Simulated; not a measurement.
A series of calculations on CH₃ClZn and related structures

Part 1: Relaxation

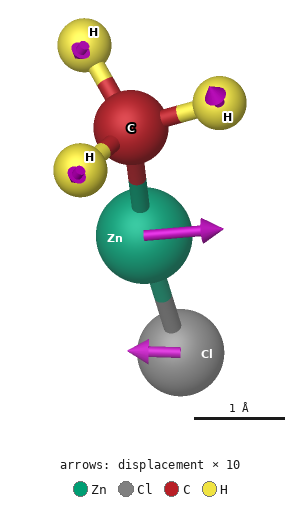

A relaxation of CH$_{3}$ClZn. The starting structure is drawn; purple arrows show the displacements, magnified 10 times. The two geometries are superimposed by the best rigid fit.

Style: ball-and-stick. Shown from a free direction.

It is one of the separated products of a reaction.

Computed with an electronic-structure code, RKS PBE0-D4/def2-TZVP.

Input file:
```yaml
crystal:
  periodic: [false, false, false]
  atoms:
    - {symbol: Zn, position_ang: [-0.805892, 0.641844, -0.643901]}
    - {symbol: Cl, position_ang: [-2.311969, 0.670429, -2.131736]}
    - {symbol: C, position_ang: [0.534628, 0.837002, 0.733542]}
    - {symbol: H, position_ang: [0.608901, 1.873530, 1.066400]}
    - {symbol: H, position_ang: [0.281967, 0.217338, 1.596808]}
    - {symbol: H, position_ang: [1.511762, 0.527695, 0.355924]}
basis:
  gaussian: {orbitals: def2-TZVP}
hamiltonian: {xc: pbe0, dispersion: d4}
relax: {f_tol: 0.005, max_steps: 200}
```

Run as
```bash
dft run in.yaml --threads 8 --pin off --events-out ev --progress --plain --max-ram 19148MiB
```

**What did the optimiser do to the structure, and how much energy did it gain?**

The atom that moves furthest after the best rigid fit is Zn1 (0.090 Å). By element the largest moves are Zn 0.090 Å, Cl 0.060 Å, H 0.032 Å, C 0.003 Å. Near-neighbour distances that change, for instance: Zn1–Cl2 2.117 → 2.108 Å, Zn1–C3 1.932 → 1.925 Å. Bond angles that change, for instance: Cl2–Zn1–C3 173.3° → 180.0°. Over 3 geometry steps the energy falls by 1.28 kJ/mol. Largest force component: 0.25 eV/Å at the start, 0.0032 eV/Å at the end.

Part 2: Relaxation

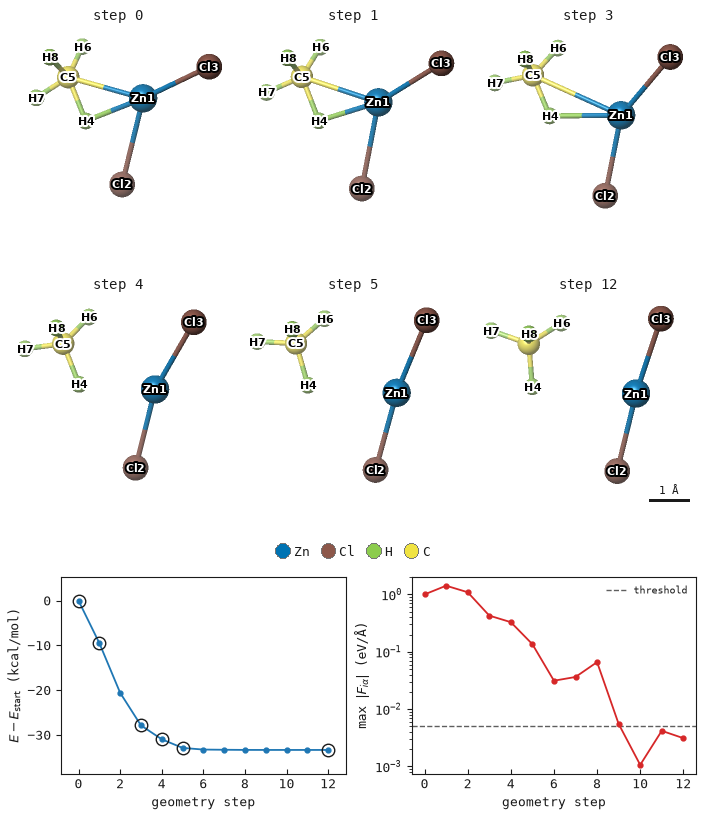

Frames of a relaxation of CH4Cl2Zn (started from a transition state, displaced along its imaginary mode), marked on the history of the run. A ball-and-stick model, seen at a tilt.

Computed with RKS PBE0-D4/def2-TZVP. Set-up: force threshold 0.005 eV/Å; at most 200 steps.

Describe the path.

The largest move after the best rigid fit is that of H7, 0.98 Å. Largest moves by element: H 0.98 Å, Zn 0.89 Å, Cl 0.81 Å, C 0.27 Å. Some distances before and after: Cl2–H4 1.848 → 3.093 Å, Zn1–H4 1.770 → 2.931 Å, Zn1–C5 2.149 → 3.200 Å, Zn1–Cl2 2.323 → 2.089 Å. Bonds break, among them: Zn1–C5 (2.15 → 3.20 Å), Zn1–H4 (1.77 → 2.93 Å). Bond angles that change, for instance: Cl2–Zn1–Cl3 132.0° → 175.2°, H4–C5–H7 81.2° → 108.6°, H4–C5–H8 123.6° → 110.5°. Over 12 geometry steps the energy falls by 33.3 kcal/mol. The largest force component goes from 1 to 0.0031 eV/Å. From step 0 to 1: H7 moves most (0.18 Å), energy −9.47 kcal/mol. From step 1 to 3: Zn1 moves most (0.38 Å), energy −18.4 kcal/mol. From step 3 to 4: Cl3 moves most (0.20 Å), energy −3.10 kcal/mol. From step 4 to 5: Zn and H atoms move most (0.20 Å), energy −1.93 kcal/mol. From step 5 to 12: H4 moves most (0.31 Å), energy −0.46 kcal/mol.

```
step  E − E(0), kcal/mol  largest force component, eV/Å
   0                0.00                         1.0032
   1               -9.47                         1.4223
   2              -20.56                         1.0939
   3              -27.85                         0.4279
   4              -30.95                         0.3288
   5              -32.88                         0.1357
   6              -33.25                         0.0313
   7              -33.30                         0.0363
   8              -33.33                         0.0660
   9              -33.34                         0.0055
  10              -33.34                         0.0011
  11              -33.34                         0.0042
  12              -33.34                         0.0031
```

Part 3: Reaction

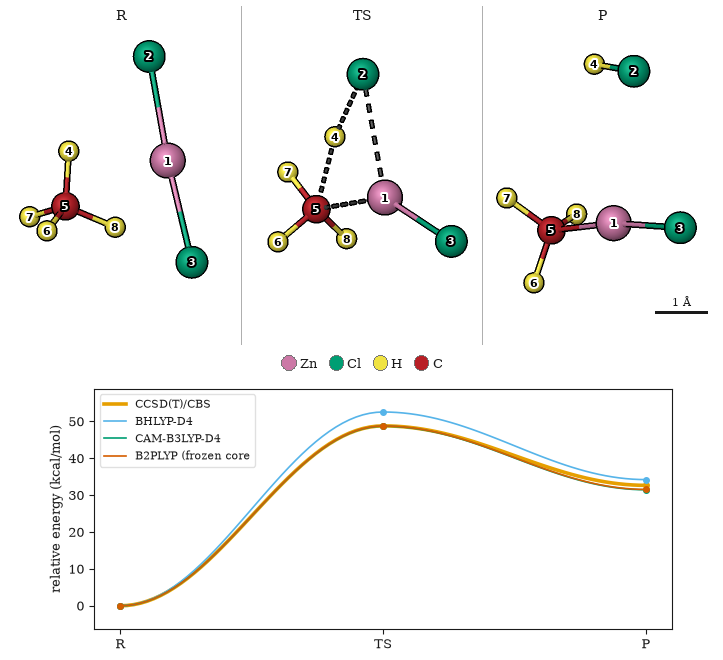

A reaction step of CH4Cl2Zn, with its energy diagram. A ball-and-stick model, seen from a free direction. Dashed sticks mark bonds that form or break.

Stationary points at PBE0-D4/def2-TZVP, single-point energies with CCSD(T)/CBS, BHLYP-D4, CAM-B3LYP-D4, B2PLYP (frozen core (def2-TZVPP where no basis is named). The energies are electronic, without zero-point or thermal terms, and both ends are the minima reached downhill from the saddle, with any fragments still in contact. CCSD(T)/CBS stands for a frozen core with 3s3p of Cu, Zn: MP2 correlation extrapolated from def2-TZVPP and def2-QZVPP, CCSD(T) minus MP2 from the smaller set.

### Describe the step and its energetics.

Counted by bonded pieces, R holds CH₄ + ZnCl₂ and P holds CH₃ClZn + HCl. From R over the saddle to P, bonds form: Zn1–C5 (3.20 → 2.05 → 1.93 Å), Cl2–H4 (3.09 → 1.52 → 1.28 Å). Bonds break: Zn1–Cl2 (2.09 → 2.47 → 3.02 Å), H4–C5 (1.09 → 1.55 → 3.36 Å). The saddle has one imaginary mode, 979i cm⁻¹. With CCSD(T)/CBS the barrier is 48.8 kcal/mol from R and 16.1 kcal/mol from P, and P lies 32.7 kcal/mol above R.

| level | barrier from R (kcal/mol) | barrier from P (kcal/mol) | P less R (kcal/mol) |
| --- | --- | --- | --- |
| CCSD(T)/CBS | 48.8 | 16.1 | 32.7 |
| BHLYP-D4 | 52.6 | 18.3 | 34.2 |
| CAM-B3LYP-D4 | 48.7 | 17.2 | 31.5 |
| B2PLYP (frozen core | 48.8 | 17.2 | 31.6 |

Against CCSD(T)/CBS, B2PLYP (frozen core comes closest on the barrier from R (0.0 kcal/mol) and BHLYP-D4 misses most (+3.8 kcal/mol).

Limits of the set-up: the start holds two separate molecules, 2.9 Å apart at their closest, whose relative position is a soft coordinate.

Time and hardware: 14 of the runs behind this (inputs of 6 to 8 atoms) needed 3.9 s to 2.3 min of wall time each (median 5.8 s), on 8 threads of Intel Xeon at 2.5 GHz. Among them: BHLYP-D4/def2-TZVPP (3 runs, 8 atoms), 3.9 to 4.1 s each; CAM-B3LYP-D4/def2-TZVPP (3 runs, 8 atoms), 4.4 to 4.8 s each; PBE0-D4/def2-TZVP relaxation (6 atoms), 11 s; PBE0-D4/def2-TZVP (8 atoms), 54 s; PBE0-D4/def2-TZVP vibrational analysis (3 runs, 8 atoms), 2 to 2.3 min each. The times give a sense of scale, and aren't a controlled comparison. The hosts were shared with other jobs. The program was a development build.
